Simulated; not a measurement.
# Run report: WHCl3F2, molecular dynamics (part 1 of 4)

- system: WHCl3F2
- method: RKS PBE/def2-SVP

It belongs to a series of runs on one base structure; here: dynamics from the highest image of the converged band. Figures and captions count atoms from 1; the log counts them from 0 in places.

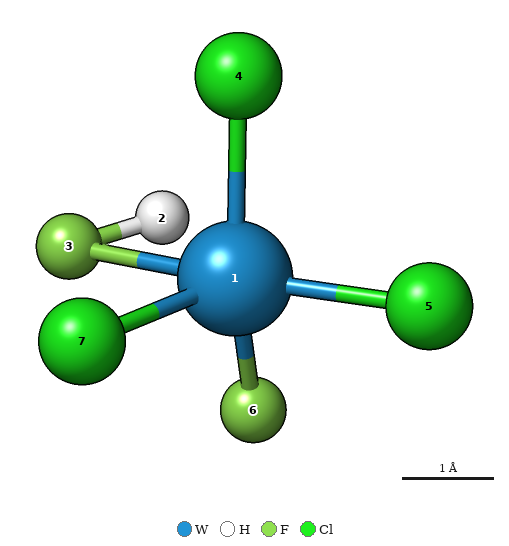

Fig. 1: The input geometry (ball-and-stick view, seen at a tilt; atoms are numbered from 1 in the order of the input). Sticks mark near contacts. Bond lengths as drawn: Cl–W 2.27 to 2.28 Å, F–H 1.12 Å and F–W 1.86 to 2.25 Å.

Input file:
```yaml
crystal:
  periodic: [false, false, false]
  atoms:
    - { symbol: W, position_ang: [-0.305474, 0.046641, -0.069649] }
    - { symbol: H, position_ang: [1.088652, 0.057881, 1.197184] }
    - { symbol: F, position_ang: [1.881903, -0.089357, 0.425318] }
    - { symbol: Cl, position_ang: [-0.210901, 2.275741, 0.380838] }
    - { symbol: Cl, position_ang: [-2.582647, 0.008645, 0.017348] }
    - { symbol: F, position_ang: [-0.269365, -1.74235, 0.44167] }
    - { symbol: Cl, position_ang: [0.667332, -0.017198, -2.12311] }
basis:
  gaussian: { orbitals: def2-SVP }
hamiltonian:
  xc: pbe
md:
  timestep: 0.5
  n_steps: 200
  ensemble: nve
  temperature: 100.0
  initial_velocities: maxwell_boltzmann
  seed: 6511
```

Launched with:
```bash
dft run input.yaml --threads 4 --pin off --max-ram 5120MiB --backend cpu --events-out ev --progress --plain --runs-dir out
```

The program's output:
```
Engine: dft, aarch64-unknown-linux-gnu
Functional definition: PBE
  parameter kappa = 0.804
  parameter beta = 0.06672455060314922
  exchange = pbe_x(kappa = kappa, mu = beta*pi^2/3)
  correlation = pbe_c(beta = beta)
1246 factors; their error is unknown
mean field evaluation 1: about -44809.2783 eV, gradient 4.4e1 eV
mean field evaluation 2: about -44666.7038 eV, gradient 2.8e2 eV
mean field evaluation 4: about -44811.2617 eV, gradient 2.8e1 eV
mean field evaluation 8: about -44812.7100 eV, gradient 4.9e-1 eV
mean field evaluation 16: about -44812.6246 eV, gradient 1.6e-3 eV
mean field -44812.62457543 eV, -1646.8335780590 hartree, gradient 4.0e-5 eV, S^2 0.000000; 2 other end points of the search recorded, 0 dependent functions left out
the calculation of the forces begins
reference -44812.62464273 eV, -1646.8335805325 hartree; 42, 42 occupied and 77, 77 virtual orbitals, 1246 factors
md step     0: t =     0.00 fs  T =   100.0 K  F+E_penalty+E_count = -44812.62457543 eV  E_kin = 0.064630 eV  conserved = -44812.55994543 eV  (62 SCF iters)
these checks for a lower state are left out or cut short: starts, cluster_reference, orbital_swaps, neighbouring_geometries, increment
1246 factors; their error is unknown
mean field evaluation 32: about -44812.6240 eV, gradient 6.4e-5 eV
mean field -44812.62399627 eV, -1646.8335567755 hartree, gradient 1.3e-5 eV, S^2 0.000000; 0 other end points of the search recorded, 0 dependent functions left out
the calculation of the forces begins
reference -44812.62406359 eV, -1646.8335592494 hartree; 42, 42 occupied and 77, 77 virtual orbitals, 1246 factors
md step     1: t =     0.50 fs  T =    99.1 K  F+E_penalty+E_count = -44812.62399627 eV  E_kin = 0.064062 eV  conserved = -44812.55993454 eV  (37 SCF iters)
[... from here on the SCF iterations and repeated set-up lines of each step are left out, up to the last step ...]
md step     2: t =     1.00 fs  T =    96.6 K  F+E_penalty+E_count = -44812.62237125 eV  E_kin = 0.062453 eV  conserved = -44812.55991840 eV  (37 SCF iters)
md step     3: t =     1.50 fs  T =    92.9 K  F+E_penalty+E_count = -44812.61993212 eV  E_kin = 0.060033 eV  conserved = -44812.55989919 eV  (37 SCF iters)
md step     4: t =     2.00 fs  T =    88.3 K  F+E_penalty+E_count = -44812.61696426 eV  E_kin = 0.057085 eV  conserved = -44812.55987910 eV  (37 SCF iters)
md step     5: t =     2.50 fs  T =    83.4 K  F+E_penalty+E_count = -44812.61377308 eV  E_kin = 0.053912 eV  conserved = -44812.55986058 eV  (37 SCF iters)
md step     6: t =     3.00 fs  T =    78.6 K  F+E_penalty+E_count = -44812.61065138 eV  E_kin = 0.050807 eV  conserved = -44812.55984395 eV  (37 SCF iters)
md step     7: t =     3.50 fs  T =    74.3 K  F+E_penalty+E_count = -44812.60785775 eV  E_kin = 0.048027 eV  conserved = -44812.55983095 eV  (37 SCF iters)
md step     8: t =     4.00 fs  T =    70.8 K  F+E_penalty+E_count = -44812.60559483 eV  E_kin = 0.045772 eV  conserved = -44812.55982239 eV  (37 SCF iters)
md step     9: t =     4.50 fs  T =    68.4 K  F+E_penalty+E_count = -44812.60399699 eV  E_kin = 0.044178 eV  conserved = -44812.55981862 eV  (37 SCF iters)
md step    10: t =     5.00 fs  T =    67.0 K  F+E_penalty+E_count = -44812.60312334 eV  E_kin = 0.043304 eV  conserved = -44812.55981940 eV  (37 SCF iters)
md step    11: t =     5.50 fs  T =    66.7 K  F+E_penalty+E_count = -44812.60295799 eV  E_kin = 0.043133 eV  conserved = -44812.55982494 eV  (37 SCF iters)
md step    12: t =     6.00 fs  T =    67.4 K  F+E_penalty+E_count = -44812.60341320 eV  E_kin = 0.043579 eV  conserved = -44812.55983432 eV  (36 SCF iters)
md step    13: t =     6.50 fs  T =    68.8 K  F+E_penalty+E_count = -44812.60433998 eV  E_kin = 0.044494 eV  conserved = -44812.55984607 eV  (36 SCF iters)
md step    14: t =     7.00 fs  T =    70.7 K  F+E_penalty+E_count = -44812.60554487 eV  E_kin = 0.045685 eV  conserved = -44812.55986025 eV  (36 SCF iters)
md step    15: t =     7.50 fs  T =    72.6 K  F+E_penalty+E_count = -44812.60680540 eV  E_kin = 0.046930 eV  conserved = -44812.55987507 eV  (36 SCF iters)
md step    16: t =     8.00 fs  T =    74.3 K  F+E_penalty+E_count = -44812.60789358 eV  E_kin = 0.048005 eV  conserved = -44812.55988870 eV  (36 SCF iters)
md step    17: t =     8.50 fs  T =    75.4 K  F+E_penalty+E_count = -44812.60859983 eV  E_kin = 0.048700 eV  conserved = -44812.55989981 eV  (36 SCF iters)
md step    18: t =     9.00 fs  T =    75.6 K  F+E_penalty+E_count = -44812.60875590 eV  E_kin = 0.048849 eV  conserved = -44812.55990709 eV  (36 SCF iters)
md step    19: t =     9.50 fs  T =    74.8 K  F+E_penalty+E_count = -44812.60825621 eV  E_kin = 0.048347 eV  conserved = -44812.55990944 eV  (36 SCF iters)
md step    20: t =    10.00 fs  T =    73.0 K  F+E_penalty+E_count = -44812.60707451 eV  E_kin = 0.047168 eV  conserved = -44812.55990626 eV  (36 SCF iters)
md step    21: t =    10.50 fs  T =    70.2 K  F+E_penalty+E_count = -44812.60527360 eV  E_kin = 0.045376 eV  conserved = -44812.55989740 eV  (36 SCF iters)
md step    22: t =    11.00 fs  T =    66.7 K  F+E_penalty+E_count = -44812.60300613 eV  E_kin = 0.043123 eV  conserved = -44812.55988343 eV  (36 SCF iters)
md step    23: t =    11.50 fs  T =    62.9 K  F+E_penalty+E_count = -44812.60050519 eV  E_kin = 0.040640 eV  conserved = -44812.55986566 eV  (36 SCF iters)
md step    24: t =    12.00 fs  T =    59.1 K  F+E_penalty+E_count = -44812.59806402 eV  E_kin = 0.038218 eV  conserved = -44812.55984570 eV  (36 SCF iters)
md step    25: t =    12.50 fs  T =    56.0 K  F+E_penalty+E_count = -44812.59600752 eV  E_kin = 0.036182 eV  conserved = -44812.55982586 eV  (35 SCF iters)
md step    26: t =    13.00 fs  T =    53.9 K  F+E_penalty+E_count = -44812.59465651 eV  E_kin = 0.034848 eV  conserved = -44812.55980849 eV  (36 SCF iters)
md step    27: t =    13.50 fs  T =    53.4 K  F+E_penalty+E_count = -44812.59429044 eV  E_kin = 0.034495 eV  conserved = -44812.55979582 eV  (36 SCF iters)
md step    28: t =    14.00 fs  T =    54.7 K  F+E_penalty+E_count = -44812.59511288 eV  E_kin = 0.035324 eV  conserved = -44812.55978936 eV  (36 SCF iters)
md step    29: t =    14.50 fs  T =    57.9 K  F+E_penalty+E_count = -44812.59722622 eV  E_kin = 0.037436 eV  conserved = -44812.55979005 eV  (36 SCF iters)
md step    30: t =    15.00 fs  T =    63.2 K  F+E_penalty+E_count = -44812.60061878 eV  E_kin = 0.040821 eV  conserved = -44812.55979777 eV  (36 SCF iters)
md step    31: t =    15.50 fs  T =    70.2 K  F+E_penalty+E_count = -44812.60516786 eV  E_kin = 0.045357 eV  conserved = -44812.55981110 eV  (36 SCF iters)
md step    32: t =    16.00 fs  T =    78.7 K  F+E_penalty+E_count = -44812.61065972 eV  E_kin = 0.050832 eV  conserved = -44812.55982804 eV  (36 SCF iters)
md step    33: t =    16.50 fs  T =    88.2 K  F+E_penalty+E_count = -44812.61682211 eV  E_kin = 0.056976 eV  conserved = -44812.55984605 eV  (44 SCF iters)
md step    34: t =    17.00 fs  T =    98.3 K  F+E_penalty+E_count = -44812.62336561 eV  E_kin = 0.063503 eV  conserved = -44812.55986227 eV  (35 SCF iters)
md step    35: t =    17.50 fs  T =   108.5 K  F+E_penalty+E_count = -44812.63002767 eV  E_kin = 0.070153 eV  conserved = -44812.55987426 eV  (35 SCF iters)
md step    36: t =    18.00 fs  T =   118.7 K  F+E_penalty+E_count = -44812.63661216 eV  E_kin = 0.076732 eV  conserved = -44812.55988012 eV  (35 SCF iters)
md step    37: t =    18.50 fs  T =   128.6 K  F+E_penalty+E_count = -44812.64301958 eV  E_kin = 0.083141 eV  conserved = -44812.55987880 eV  (36 SCF iters)
md step    38: t =    19.00 fs  T =   138.3 K  F+E_penalty+E_count = -44812.64926451 eV  E_kin = 0.089394 eV  conserved = -44812.55987013 eV  (36 SCF iters)
md step    39: t =    19.50 fs  T =   148.0 K  F+E_penalty+E_count = -44812.65547890 eV  E_kin = 0.095624 eV  conserved = -44812.55985485 eV  (36 SCF iters)
md step    40: t =    20.00 fs  T =   157.9 K  F+E_penalty+E_count = -44812.66190194 eV  E_kin = 0.102068 eV  conserved = -44812.55983435 eV  (36 SCF iters)
md step    41: t =    20.50 fs  T =   168.7 K  F+E_penalty+E_count = -44812.66885895 eV  E_kin = 0.109048 eV  conserved = -44812.55981046 eV  (36 SCF iters)
md step    42: t =    21.00 fs  T =   180.9 K  F+E_penalty+E_count = -44812.67673250 eV  E_kin = 0.116947 eV  conserved = -44812.55978538 eV  (36 SCF iters)
md step    43: t =    21.50 fs  T =   195.2 K  F+E_penalty+E_count = -44812.68592846 eV  E_kin = 0.126167 eV  conserved = -44812.55976137 eV  (35 SCF iters)
md step    44: t =    22.00 fs  T =   212.1 K  F+E_penalty+E_count = -44812.69684042 eV  E_kin = 0.137100 eV  conserved = -44812.55974068 eV  (36 SCF iters)
md step    45: t =    22.50 fs  T =   232.2 K  F+E_penalty+E_count = -44812.70981458 eV  E_kin = 0.150089 eV  conserved = -44812.55972539 eV  (36 SCF iters)
md step    46: t =    23.00 fs  T =   255.9 K  F+E_penalty+E_count = -44812.72511704 eV  E_kin = 0.165400 eV  conserved = -44812.55971735 eV  (36 SCF iters)
md step    47: t =    23.50 fs  T =   283.4 K  F+E_penalty+E_count = -44812.74290521 eV  E_kin = 0.183187 eV  conserved = -44812.55971810 eV  (35 SCF iters)
md step    48: t =    24.00 fs  T =   314.8 K  F+E_penalty+E_count = -44812.76320510 eV  E_kin = 0.203477 eV  conserved = -44812.55972855 eV  (35 SCF iters)
md step    49: t =    24.50 fs  T =   349.9 K  F+E_penalty+E_count = -44812.78589736 eV  E_kin = 0.226148 eV  conserved = -44812.55974891 eV  (37 SCF iters)
md step    50: t =    25.00 fs  T =   388.3 K  F+E_penalty+E_count = -44812.81071516 eV  E_kin = 0.250937 eV  conserved = -44812.55977841 eV  (37 SCF iters)
md step    51: t =    25.50 fs  T =   429.3 K  F+E_penalty+E_count = -44812.83725794 eV  E_kin = 0.277443 eV  conserved = -44812.55981504 eV  (37 SCF iters)
md step    52: t =    26.00 fs  T =   472.2 K  F+E_penalty+E_count = -44812.86502403 eV  E_kin = 0.305169 eV  conserved = -44812.55985491 eV  (37 SCF iters)
md step    53: t =    26.50 fs  T =   516.1 K  F+E_penalty+E_count = -44812.89346609 eV  E_kin = 0.333573 eV  conserved = -44812.55989356 eV  (36 SCF iters)
md step    54: t =    27.00 fs  T =   560.3 K  F+E_penalty+E_count = -44812.92206224 eV  E_kin = 0.362137 eV  conserved = -44812.55992552 eV  (36 SCF iters)
md step    55: t =    27.50 fs  T =   604.1 K  F+E_penalty+E_count = -44812.95039701 eV  E_kin = 0.390451 eV  conserved = -44812.55994566 eV  (36 SCF iters)
md step    56: t =    28.00 fs  T =   647.2 K  F+E_penalty+E_count = -44812.97823325 eV  E_kin = 0.418282 eV  conserved = -44812.55995124 eV  (36 SCF iters)
md step    57: t =    28.50 fs  T =   689.5 K  F+E_penalty+E_count = -44813.00555074 eV  E_kin = 0.445608 eV  conserved = -44812.55994289 eV  (36 SCF iters)
md step    58: t =    29.00 fs  T =   731.2 K  F+E_penalty+E_count = -44813.03253189 eV  E_kin = 0.472606 eV  conserved = -44812.55992566 eV  (35 SCF iters)
md step    59: t =    29.50 fs  T =   773.0 K  F+E_penalty+E_count = -44813.05948299 eV  E_kin = 0.499574 eV  conserved = -44812.55990897 eV  (36 SCF iters)
md step    60: t =    30.00 fs  T =   815.1 K  F+E_penalty+E_count = -44813.08669897 eV  E_kin = 0.526796 eV  conserved = -44812.55990336 eV  (36 SCF iters)
md step    61: t =    30.50 fs  T =   857.8 K  F+E_penalty+E_count = -44813.11430843 eV  E_kin = 0.554391 eV  conserved = -44812.55991726 eV  (36 SCF iters)
md step    62: t =    31.00 fs  T =   900.8 K  F+E_penalty+E_count = -44813.14214899 eV  E_kin = 0.582194 eV  conserved = -44812.55995449 eV  (36 SCF iters)
md step    63: t =    31.50 fs  T =   943.4 K  F+E_penalty+E_count = -44813.16971681 eV  E_kin = 0.609705 eV  conserved = -44812.56001178 eV  (36 SCF iters)
md step    64: t =    32.00 fs  T =   984.3 K  F+E_penalty+E_count = -44813.19621630 eV  E_kin = 0.636136 eV  conserved = -44812.56008015 eV  (35 SCF iters)
md step    65: t =    32.50 fs  T =  1022.0 K  F+E_penalty+E_count = -44813.22069512 eV  E_kin = 0.660548 eV  conserved = -44812.56014714 eV  (35 SCF iters)
md step    66: t =    33.00 fs  T =  1055.3 K  F+E_penalty+E_count = -44813.24222584 eV  E_kin = 0.682025 eV  conserved = -44812.56020130 eV  (35 SCF iters)
md step    67: t =    33.50 fs  T =  1082.8 K  F+E_penalty+E_count = -44813.26007825 eV  E_kin = 0.699844 eV  conserved = -44812.56023445 eV  (35 SCF iters)
md step    68: t =    34.00 fs  T =  1104.1 K  F+E_penalty+E_count = -44813.27384117 eV  E_kin = 0.713598 eV  conserved = -44812.56024305 eV  (35 SCF iters)
md step    69: t =    34.50 fs  T =  1119.1 K  F+E_penalty+E_count = -44813.28347326 eV  E_kin = 0.723245 eV  conserved = -44812.56022808 eV  (35 SCF iters)
md step    70: t =    35.00 fs  T =  1128.1 K  F+E_penalty+E_count = -44813.28928521 eV  E_kin = 0.729091 eV  conserved = -44812.56019455 eV  (35 SCF iters)
md step    71: t =    35.50 fs  T =  1132.2 K  F+E_penalty+E_count = -44813.29186778 eV  E_kin = 0.731719 eV  conserved = -44812.56014901 eV  (35 SCF iters)
md step    72: t =    36.00 fs  T =  1132.4 K  F+E_penalty+E_count = -44813.29199343 eV  E_kin = 0.731895 eV  conserved = -44812.56009816 eV  (35 SCF iters)
md step    73: t =    36.50 fs  T =  1130.2 K  F+E_penalty+E_count = -44813.29051405 eV  E_kin = 0.730466 eV  conserved = -44812.56004782 eV  (37 SCF iters)
md step    74: t =    37.00 fs  T =  1126.8 K  F+E_penalty+E_count = -44813.28827075 eV  E_kin = 0.728268 eV  conserved = -44812.56000259 eV  (37 SCF iters)
md step    75: t =    37.50 fs  T =  1123.4 K  F+E_penalty+E_count = -44813.28602267 eV  E_kin = 0.726057 eV  conserved = -44812.55996595 eV  (37 SCF iters)
md step    76: t =    38.00 fs  T =  1120.9 K  F+E_penalty+E_count = -44813.28439498 eV  E_kin = 0.724455 eV  conserved = -44812.55993984 eV  (37 SCF iters)
md step    77: t =    38.50 fs  T =  1120.1 K  F+E_penalty+E_count = -44813.28384613 eV  E_kin = 0.723921 eV  conserved = -44812.55992504 eV  (36 SCF iters)
md step    78: t =    39.00 fs  T =  1121.4 K  F+E_penalty+E_count = -44813.28465198 eV  E_kin = 0.724730 eV  conserved = -44812.55992244 eV  (35 SCF iters)
md step    79: t =    39.50 fs  T =  1124.8 K  F+E_penalty+E_count = -44813.28689928 eV  E_kin = 0.726968 eV  conserved = -44812.55993125 eV  (37 SCF iters)
md step    80: t =    40.00 fs  T =  1130.3 K  F+E_penalty+E_count = -44813.29049138 eV  E_kin = 0.730540 eV  conserved = -44812.55995101 eV  (36 SCF iters)
md step    81: t =    40.50 fs  T =  1137.5 K  F+E_penalty+E_count = -44813.29515751 eV  E_kin = 0.735177 eV  conserved = -44812.55998089 eV  (36 SCF iters)
md step    82: t =    41.00 fs  T =  1145.7 K  F+E_penalty+E_count = -44813.30046742 eV  E_kin = 0.740448 eV  conserved = -44812.56001985 eV  (36 SCF iters)
md step    83: t =    41.50 fs  T =  1153.9 K  F+E_penalty+E_count = -44813.30584966 eV  E_kin = 0.745783 eV  conserved = -44812.56006661 eV  (36 SCF iters)
md step    84: t =    42.00 fs  T =  1161.2 K  F+E_penalty+E_count = -44813.31061389 eV  E_kin = 0.750495 eV  conserved = -44812.56011934 eV  (35 SCF iters)
md step    85: t =    42.50 fs  T =  1166.3 K  F+E_penalty+E_count = -44813.31398220 eV  E_kin = 0.753806 eV  conserved = -44812.56017625 eV  (35 SCF iters)
md step    86: t =    43.00 fs  T =  1168.0 K  F+E_penalty+E_count = -44813.31513005 eV  E_kin = 0.754897 eV  conserved = -44812.56023342 eV  (35 SCF iters)
md step    87: t =    43.50 fs  T =  1165.0 K  F+E_penalty+E_count = -44813.31324683 eV  E_kin = 0.752961 eV  conserved = -44812.56028612 eV  (35 SCF iters)
md step    88: t =    44.00 fs  T =  1156.2 K  F+E_penalty+E_count = -44813.30761110 eV  E_kin = 0.747282 eV  conserved = -44812.56032883 eV  (35 SCF iters)
md step    89: t =    44.50 fs  T =  1140.8 K  F+E_penalty+E_count = -44813.29767944 eV  E_kin = 0.737324 eV  conserved = -44812.56035508 eV  (35 SCF iters)
md step    90: t =    45.00 fs  T =  1118.4 K  F+E_penalty+E_count = -44813.28318442 eV  E_kin = 0.722826 eV  conserved = -44812.56035891 eV  (35 SCF iters)
md step    91: t =    45.50 fs  T =  1089.1 K  F+E_penalty+E_count = -44813.26422540 eV  E_kin = 0.703890 eV  conserved = -44812.56033568 eV  (35 SCF iters)
md step    92: t =    46.00 fs  T =  1053.8 K  F+E_penalty+E_count = -44813.24133340 eV  E_kin = 0.681050 eV  conserved = -44812.56028379 eV  (35 SCF iters)
md step    93: t =    46.50 fs  T =  1013.9 K  F+E_penalty+E_count = -44813.21548684 eV  E_kin = 0.655280 eV  conserved = -44812.56020637 eV  (34 SCF iters)
md step    94: t =    47.00 fs  T =   971.6 K  F+E_penalty+E_count = -44813.18805635 eV  E_kin = 0.627945 eV  conserved = -44812.56011147 eV  (35 SCF iters)
md step    95: t =    47.50 fs  T =   929.4 K  F+E_penalty+E_count = -44813.16066841 eV  E_kin = 0.600656 eV  conserved = -44812.56001253 eV  (35 SCF iters)
md step    96: t =    48.00 fs  T =   889.8 K  F+E_penalty+E_count = -44813.13499255 eV  E_kin = 0.575067 eV  conserved = -44812.55992550 eV  (35 SCF iters)
md step    97: t =    48.50 fs  T =   855.1 K  F+E_penalty+E_count = -44813.11249093 eV  E_kin = 0.552625 eV  conserved = -44812.55986543 eV  (35 SCF iters)
md step    98: t =    49.00 fs  T =   826.8 K  F+E_penalty+E_count = -44813.09418866 eV  E_kin = 0.534347 eV  conserved = -44812.55984178 eV  (33 SCF iters)
md step    99: t =    49.50 fs  T =   805.6 K  F+E_penalty+E_count = -44813.08052976 eV  E_kin = 0.520674 eV  conserved = -44812.55985573 eV  (35 SCF iters)
md step   100: t =    50.00 fs  T =   791.4 K  F+E_penalty+E_count = -44813.07136150 eV  E_kin = 0.511462 eV  conserved = -44812.55989960 eV  (35 SCF iters)
md step   101: t =    50.50 fs  T =   783.1 K  F+E_penalty+E_count = -44813.06605325 eV  E_kin = 0.506094 eV  conserved = -44812.55995947 eV  (35 SCF iters)
md step   102: t =    51.00 fs  T =   779.3 K  F+E_penalty+E_count = -44813.06371258 eV  E_kin = 0.503693 eV  conserved = -44812.56001924 eV  (35 SCF iters)
md step   103: t =    51.50 fs  T =   778.8 K  F+E_penalty+E_count = -44813.06343472 eV  E_kin = 0.503370 eV  conserved = -44812.56006481 eV  (35 SCF iters)
md step   104: t =    52.00 fs  T =   780.5 K  F+E_penalty+E_count = -44813.06451970 eV  E_kin = 0.504432 eV  conserved = -44812.56008796 eV  (35 SCF iters)
md step   105: t =    52.50 fs  T =   783.7 K  F+E_penalty+E_count = -44813.06660721 eV  E_kin = 0.506521 eV  conserved = -44812.56008611 eV  (34 SCF iters)
md step   106: t =    53.00 fs  T =   788.6 K  F+E_penalty+E_count = -44813.06971726 eV  E_kin = 0.509654 eV  conserved = -44812.56006277 eV  (34 SCF iters)
md step   107: t =    53.50 fs  T =   795.6 K  F+E_penalty+E_count = -44813.07420323 eV  E_kin = 0.514178 eV  conserved = -44812.56002496 eV  (34 SCF iters)
```

Cost: the PBE/def2-SVP dynamics run behind this (7 atoms in its input) took 6.5 min of wall time on 4 threads of Arm Neoverse V1, with a peak memory of 0.19 GiB. The host was shared, and the program was a development build.
